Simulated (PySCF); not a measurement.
## Electronic structure of C₈H₉NSi in real space

| atom | x (Å) | y (Å) | z (Å) |
| --- | --- | --- | --- |
| C | 3.4863 | 1.5981 | 0.2181 |
| C | 2.4040 | 1.1712 | 0.5218 |
| Si | 0.7394 | 0.5048 | 0.9833 |
| C | 0.6548 | -1.3663 | 0.6185 |
| C | -0.1275 | -1.6281 | -0.6800 |
| C | -1.4917 | -1.0255 | -0.6158 |
| C | -1.6784 | 0.2817 | -0.3932 |
| C | -2.9806 | 0.8138 | -0.2935 |
| N | -4.0288 | 1.2735 | -0.2054 |
| C | -0.5424 | 1.2444 | -0.2308 |
| H | 4.4333 | 1.9729 | -0.0474 |
| H | 0.4112 | 0.8202 | 2.3778 |
| H | 0.1577 | -1.8911 | 1.4356 |
| H | 1.6499 | -1.8012 | 0.5272 |
| H | 0.4262 | -1.1864 | -1.5154 |
| H | -0.2016 | -2.7020 | -0.8615 |
| H | -2.3448 | -1.6786 | -0.7353 |
| H | -0.0640 | 1.3910 | -1.2030 |
| H | -0.9128 | 2.2167 | 0.0916 |

Geometry: GFN2-xTB.

Method: PBE0/pcSseg-1, SCF density, gas phase, non-relativistic in PySCF.

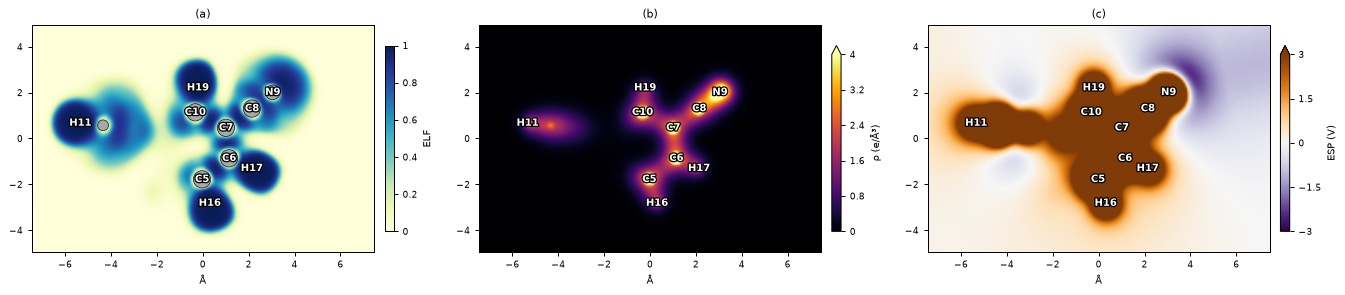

Figure 1. (a) ELF; (b) electron density; (c) molecular electrostatic potential on the plane of atoms C5, C6 and H17. Grey discs cover the atomic cores in the ELF map.

Interpret the plot.

The plane passes through C, N and H nuclei. C–N (1.15 Å): ρ is about 3.5 e/Å³ halfway; the ELF peaks at about 0.85 between the atoms: a short, multiple covalent bond. C–H (1.08 Å): ρ is about 2 e/Å³ halfway; the ELF climbs to about 1 towards the hydrogen, as it does in any bond to H; a covalent bond by its length. C–C (1.34 Å): ρ at the midpoint is about 2.3 e/Å³; the ELF peaks at about 0.95 between the atoms: a short, multiple covalent bond. The ELF also peaks beside N9, away from the bonds: lone-pair regions. In this plane, outside the dense part of the molecule, the potential is most negative (−2.4 V) near N9.

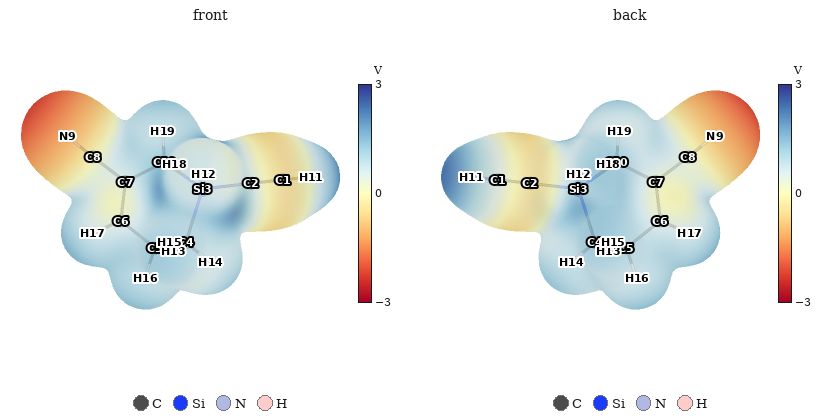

Figure 2. The molecular electrostatic potential painted on the density surface at 0.004 e/bohr³, seen from the front and from behind; red is negative and blue positive.

Which sites attract a positive test charge, and which a negative one?

A positive charge is drawn to the negative regions and a negative charge to the positive ones. The most negative region (about −2.2 V) lies over N9, the most positive (about +2.3 V) over H11. N9 is a likely acceptor of a hydrogen bond.

The PBE0/pcSseg-1 NMR shielding run behind this (19 atoms in its input) needed 1.7 min on one thread of Arm Neoverse N1, with a peak memory of 1 GiB. The host was shared, so the time is rough.
